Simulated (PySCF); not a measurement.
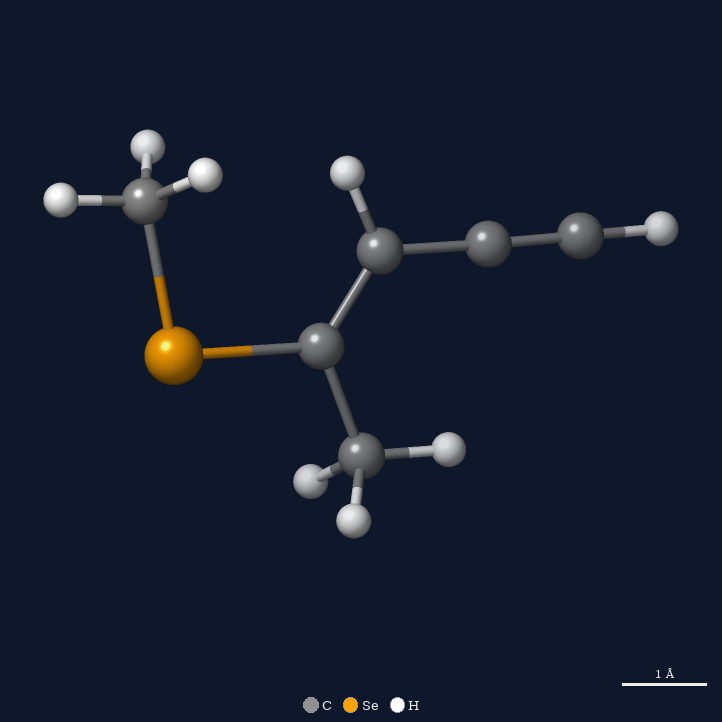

The picture shows a molecular structure as a ball-and-stick model. Every bond is drawn as one stick, whatever its order.

Computed geometry: GFN2-xTB optimisation. No frequency run is at hand to confirm it as a minimum.

Question: Which formula does it have?

Answer: C₆H₈Se, 15 atoms: 6 carbon, 8 hydrogen and 1 selenium.

Question: Write the SMILES.

Answer: C#C/C=C(\C)[Se]C

More results for the same structure follow; atom numbers are the same in all pictures, views and colours differ.

### Shape

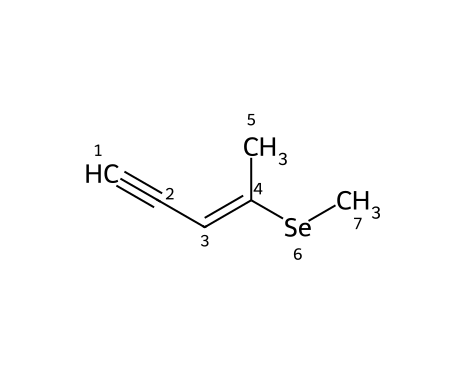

A structural formula, with wedges where it has stereocentres; small numbers name the atoms. The configuration is that of a computed structure (GFN2-xTB).

Question: Assign CIP descriptors.

Answer: C3=C4: E.

### Electronic properties

No frequency run is at hand to confirm it as a minimum. Properties computed with PBE0/pcSseg-1, gas phase (PySCF 2.14.0).

Question: What is the dipole moment?

Answer: 0.84 D.

Question: Estimate the HOMO energy (Kohn–Sham orbital).

Answer: −5.99 eV.

Question: What is the LUMO energy (Kohn–Sham orbital)?

Answer: −0.64 eV.

### NMR shielding

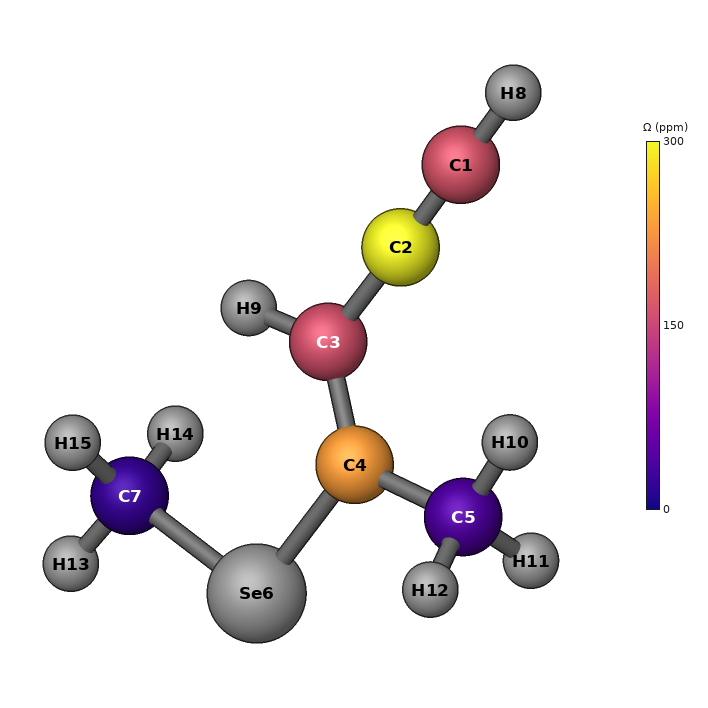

The C atoms are coloured by the span of their shielding tensor. No frequency run is at hand to confirm it as a minimum. Method: GIAO PBE0/pcSseg-1 NMR shielding, non-relativistic, gas phase (PySCF 2.14.0). Principal shieldings σ11 ≤ σ22 ≤ σ33, span Ω = σ33 − σ11, skew κ = 3(σiso − σ22)/Ω.

Question: Which C atom has the most anisotropic shielding?

Answer: C2, with a span of 296 ppm.

Give the shielding tensors of the C atoms.

```tsv
atom	σ11	σ22	σ33	σiso	Ω	κ
C1	32.0	60.7	198.6	97.1	166.6	0.65
C2	1.7	8.1	297.9	102.6	296.2	0.96
C3	−9.9	98.1	154.0	80.7	163.8	−0.32
C4	−92.0	1.9	140.1	16.6	232.1	0.19
C5	146.0	158.1	188.0	164.0	42.0	0.42
C7	161.7	169.3	185.4	172.1	23.7	0.36
```

Shieldings and span in ppm.

### Charges

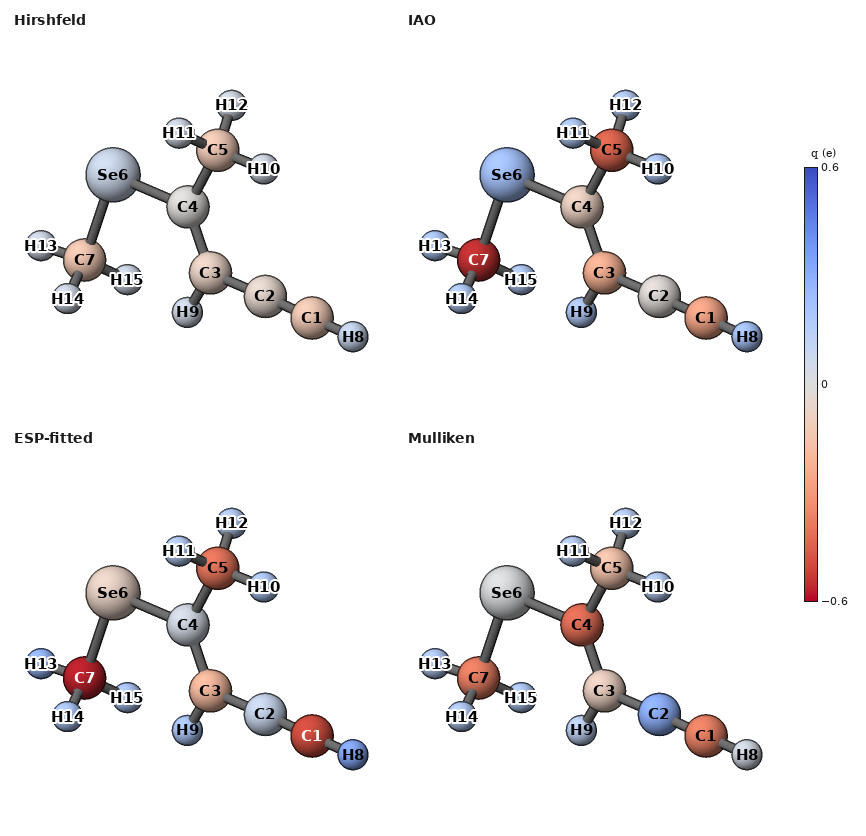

Atomic charges of one calculation by 4 schemes, on one colour scale. No frequency run is at hand to confirm it as a minimum. Level of theory: PBE0/pcSseg-1 (PySCF 2.14.0).

Question: On which atom do the schemes disagree most?

Answer: On C4 (from −0.41 to 0.04 e); C7 (from −0.57 to −0.13 e).

List the charges (e), one line for each set of equivalent atoms. Atoms whose distances differ by more than 0.02 Å in this geometry are listed apart.

| atom | Hirshfeld | IAO | ESP-fitted | Mulliken |
| --- | --- | --- | --- | --- |
| C1 | −0.12 | −0.26 | −0.49 | −0.36 |
| C2 | −0.05 | −0.02 | 0.08 | 0.29 |
| C3 | −0.07 | −0.22 | −0.18 | −0.08 |
| C4 | −0.01 | −0.08 | 0.04 | −0.41 |
| C5 | −0.12 | −0.43 | −0.39 | −0.15 |
| Se6 | 0.07 | 0.21 | −0.07 | 0.01 |
| C7 | −0.13 | −0.54 | −0.57 | −0.37 |
| H8 | 0.09 | 0.20 | 0.32 | 0.04 |
| H9 | 0.05 | 0.16 | 0.18 | 0.12 |
| H10 | 0.05 | 0.17 | 0.17 | 0.15 |
| H11 | 0.05 | 0.16 | 0.15 | 0.14 |
| H12 | 0.05 | 0.16 | 0.15 | 0.14 |
| H13 | 0.05 | 0.17 | 0.26 | 0.16 |
| H14 | 0.05 | 0.16 | 0.18 | 0.16 |
| H15 | 0.05 | 0.16 | 0.18 | 0.16 |

Mulliken values depend strongly on the basis set and can even reverse the polarity of a bond. The geometry is semi-empirical. Around Se such bond lengths and angles can be off by a tenth of an ångström or more and by several degrees, and values that hang on the shape move with them.

The PBE0/pcSseg-1 NMR shielding run behind this (15 atoms in its input) took 26 s of wall time on one thread (processor not recorded).
